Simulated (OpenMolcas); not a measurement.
# A workflow on [PH2]− (phosphanide)

Wanted: a series of 9 runs (HF/6-31G, CASSCF(8,6)/6-31G, CASPT2(8,6)/6-31G, CASPT2[IPEA 0](8,6)/6-31G, SC-NEVPT2(8,6)/6-31G, PC-NEVPT2(8,6)/6-31G, MC-PDFT[tPBE](8,6)/6-31G, MRCI(8,6)/6-31G, and more) of [PH2]− (phosphanide). 

The calculation is run with OpenMolcas 26.06.

2 further runs of the same task are left out: 2 set aside as unsound or not needed.

## Step 1: The system as given

The species is [PH2]− (3 atoms), meant as a singlet with charge -1. SMILES: `[PH2-]`. The P1–H3 distance was set to 2.690 Å, away from the relaxed value. At this shape a bond of the SMILES string is far longer than usual.

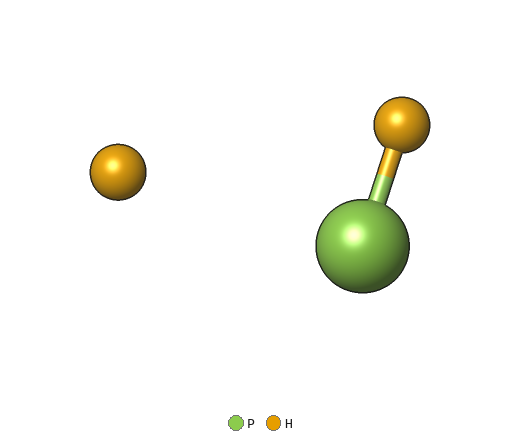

Viewed from a chosen angle; phosphorus green, hydrogen amber.

## Step 2: The energy at HF/6-31G (run 1)

File step1.input:

```
* H2P Hartree-Fock
>>> EXPORT MOLCAS_PRINT=2

&GATEWAY
  BasLib
  $CurrDir
  Coord
  3
  angstrom
  P        1.602320       0.109483       0.900268
  H        1.208990       1.393283       0.820348
  H       -0.604500      -0.696650      -0.410180
  Basis
  6-31G
  Group
  NoSym

&SEWARD

&SCF
  Charge
  -1
  PrOrbitals
  1 1
```

The basis set 6-31G is read from a file made from the Basis Set Exchange's data (not shown).

The run is started by

```bash
$ export MOLCAS_MEM=1860
$ pymolcas step1.input > step1.log
```

The program printed:

```text
--- Start Module: gateway ---
[...]
--- Stop Module: gateway /rc=_RC_ALL_IS_WELL_ ---
--- Start Module: seward ---
[...]
      Basis functions           17
--- Stop Module: seward /rc=_RC_ALL_IS_WELL_ ---
[...]
--- Start Module: scf ---
[...]
       Convergence after  13 Iterations
[...]
::    Total SCF energy                               -341.6951366044
[...]
      Total spin, S                                     0.0000000000
[...]
      Total electronic charge=   18.000000
      Total            charge=   -1.000000
[...]
      Dipole Moment (debye):
      Origin of the operator (angstrom)=    1.5229    0.1241    0.8578
                   X=  3.7887E+00               Y=  2.4230E+00               Z=  2.3616E+00           Total=  5.0796E+00
      Center of Charge (angstrom)
[...]
--- Stop Module: scf /rc=_RC_ALL_IS_WELL_ ---
[...]
```

Run time: 2.6 s. Hardware: 1 thread of AMD EPYC 7R43 (Zen 3), shared host; peak memory 0.37 GiB.

## Step 3: A single-point energy at CASSCF(8,6)/6-31G (run 2)

File step2.inp:

```
>>> EXPORT MOLCAS_PRINT=2

&gateway
 baslib=$CurrDir
 coord
 3
 angstrom
 P        1.602320       0.109483       0.900268
 H        1.208990       1.393283       0.820348
 H       -0.604500      -0.696650      -0.410180
 basis=6-31G
 group=NoSym

&seward

&rasscf
 fileorb=$CurrDir/step1.ScfOrb
 spin=1
 nactel=8 0 0
 inactive=5
 ras2=6
 orblisting=Nothing
 orbappear=Compact
```

The basis set 6-31G is read from a file made from the Basis Set Exchange's data (not shown).

The run is started by

```bash
$ export MOLCAS_MEM=1860
$ pymolcas step2.inp > step2.log
```

The program printed:

```text
--- Start Module: gateway ---
[...]
--- Stop Module: gateway /rc=_RC_ALL_IS_WELL_ ---
--- Start Module: seward ---
[...]
      Basis functions           17
--- Stop Module: seward /rc=_RC_ALL_IS_WELL_ ---
[...]
--- Start Module: rasscf ---
[...]
      Number of active orbitals                  6
[...]
      Spin quantum number                      0.0
[...]
      Active orbitals                            6
[...]
      Number of CSFs                           105
[...]
      Number of root(s) required                 1
[...]
      Convergence after 11 iterations
[...]
      printout of CI-coefficients larger than  0.05 for root  1
      energy=    -341.761724
      conf/sym  111111     Coeff  Weight
             1  222200  -0.92180 0.84971
            31  220220   0.36840 0.13572
            52  202202   0.09861 0.00972
      Natural orbitals and occupation numbers for root  1
      sym 1:   1.996699   1.976732   1.724125   1.998507   0.278910   0.025027
      ************************************************************************************************************************
      *                                                    Final results                                                     *
[...]
::    RASSCF root number  1 Total energy:   -341.76172364
[...]
      Total electronic charge=   18.000000
      Total            charge=   -1.000000
[...]
      Dipole Moment (debye):
      Origin of the operator (angstrom)=    1.5229    0.1241    0.8578
                   X=  1.0799E+00               Y=  1.4306E+00               Z=  7.5277E-01           Total=  1.9440E+00
      Center of Charge (angstrom)
[...]
--- Stop Module: rasscf /rc=_RC_ALL_IS_WELL_ ---
[...]
```

It took 2.8 s on 1 thread of AMD EPYC 7R43 (Zen 3), shared host; peak memory 0.37 GiB.

Runs 3 to 8 aren't shown in full; the table further down has their settings and results.

## Step 4: A single-point energy at MRACPF(8,6)/6-31G (run 9)

File step9.input:

```
&GATEWAY
  BasLib = $CurrDir
  Coord
  3
  angstrom
  P        1.602320       0.109483       0.900268
  H        1.208990       1.393283       0.820348
  H       -0.604500      -0.696650      -0.410180
  Basis = 6-31G
  Group = NoSym

&SEWARD

&RASSCF
  FileOrb = $CurrDir/step2.RasOrb
  Spin = 1
  Nactel = 8 0 0
  Inactive = 5
  Ras2 = 6
  OrbListing = Nothing
  OrbAppear = Compact

&MOTRA
  LumOrb
  Frozen = 5

&GUGA
  Electrons = 8
  Spin = 1
  Inactive = 0
  Active = 6
  CIAll = 1

&MRCI
  ACPF
```

The basis set 6-31G is read from a file made from the Basis Set Exchange's data (not shown).

The run is started by

```bash
$ export MOLCAS_MEM=1860
$ pymolcas step9.input > step9.log
```

The program printed:

```text
--- Start Module: gateway ---
[...]
--- Stop Module: gateway /rc=_RC_ALL_IS_WELL_ ---
[...]
      Basis functions           17
[...]
      Number of active orbitals                  6
[...]
      Spin quantum number                      0.0
[...]
      Active orbitals                            6
[...]
      Number of CSFs                           105
[...]
      Number of root(s) required                 1
[...]
      Convergence after  4 iterations
[...]
      printout of CI-coefficients larger than  0.05 for root  1
      energy=    -341.761724
      conf/sym  111111     Coeff  Weight
             1  222200  -0.92180 0.84971
            31  220220   0.36840 0.13572
            52  202202   0.09861 0.00972
      Natural orbitals and occupation numbers for root  1
      sym 1:   1.996699   1.976732   1.724125   1.998507   0.278910   0.025027
      ************************************************************************************************************************
      *                                                    Final results                                                     *
[...]
::    RASSCF root number  1 Total energy:   -341.76172364
[...]
      Dipole Moment (debye):
      Origin of the operator (angstrom)=    1.5229    0.1241    0.8578
                   X=  1.0799E+00               Y=  1.4306E+00               Z=  7.5277E-01           Total=  1.9440E+00
      Center of Charge (angstrom)
[...]
--- Start Module: guga ---
[...]
--- Start Module: mrci ---
[...]
       USE THE DEFAULT ACPF G-VALUE GFAC=  0.25000000000000000
[...]
    MR ACPF CALCULATION.
[...]
            REFERENCE CI ENERGY:  -341.76172364
[...]
        ACPF CORRELATION ENERGY:    -0.03621483
                    ACPF ENERGY:  -341.79793847
[...]
      Total electronic charge=   18.000000
      Total            charge=   -1.000000
[...]
  ACPF State   1     Total energy:   -341.79793847
[...]
```

Run time: 3.3 s. Hardware: 1 thread of AMD EPYC 7R43 (Zen 3), shared host; peak memory 0.37 GiB.

## Step 5: The series

```csv
run,level,active rule,inactive,energy (Eh),wall time
1,HF/6-31G,–,–,-341.695137,2.6 s
2,"CASSCF(8,6)/6-31G",full valence,5,-341.761724,2.8 s
3,"CASPT2(8,6)/6-31G",full valence,5,-341.790555,2.7 s
4,"CASPT2[IPEA 0](8,6)/6-31G",full valence,5,-341.791251,2.8 s
5,"SC-NEVPT2(8,6)/6-31G",full valence,5,-341.786698,2.8 s
6,"PC-NEVPT2(8,6)/6-31G",full valence,5,-341.787309,2.7 s
7,"MC-PDFT[tPBE](8,6)/6-31G",full valence,5,-342.218705,2.9 s
8,"MRCI(8,6)/6-31G",full valence,5,-341.797240,3 s
9,"MRACPF(8,6)/6-31G",full valence,5,-341.797938,3.3 s
```

## Step 6: Summary of results

| quantity | value |
| --- | --- |
| run 9, MRACPF(8,6)/6-31G: total energy | -341.79794 Eh |

**Reading.** Below the HF energy at the same shape and in the same basis (6-31G): CASSCF(8,6) -66.6 mEh; CASPT2(8,6) -95.4 mEh; CASPT2[IPEA 0](8,6) -96.1 mEh; SC-NEVPT2(8,6) -91.6 mEh; PC-NEVPT2(8,6) -92.2 mEh; MRCI(8,6) -102.1 mEh. Active-space methods hold only the correlation inside their space unless a perturbation or CI step follows. All runs together took 26 s, the longest 3.3 s.
